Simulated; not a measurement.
# Relaxation around an F interstitial in C

An F interstitial in C, a crystal with space group Fd3̄m: charge state −1, in a supercell of 129 atoms. The atoms were relaxed with PBEsol.

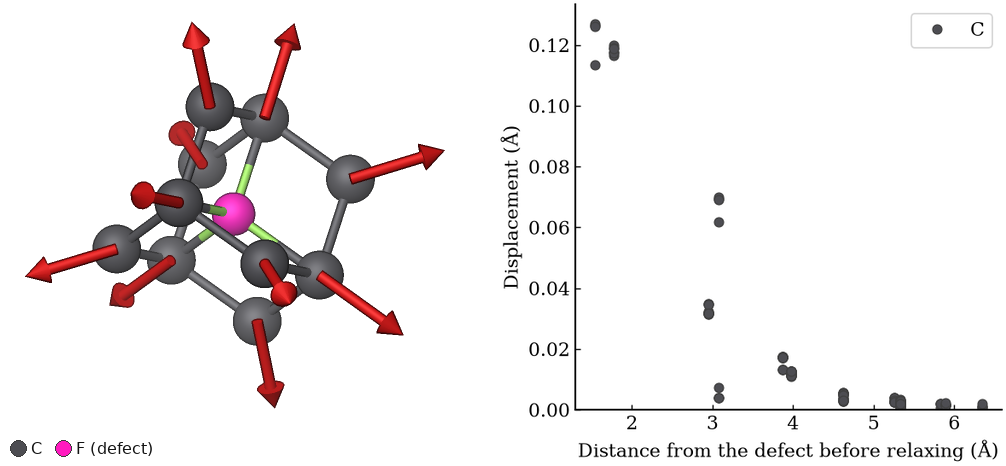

Left: the surroundings of the defect before relaxing, with arrows 12 times as long as the displacements. Right: how far each other atom moves.

The nearest neighbours of the F atom are four C. Their distance from it grows from 1.54 to 1.66 Å on average. The largest displacement of another atom is 0.13 Å; beyond 5.0 Å, half the shortest distance between a defect and its periodic image, no atom moves by more than 0.01 Å.

The run (relaxation of atoms, PBEsol, C128F, 129 atoms, charge -1, k-mesh 1×1×1, cutoff 420 eV) took 2.1 min on 4 threads of Arm Neoverse V1, shared host.
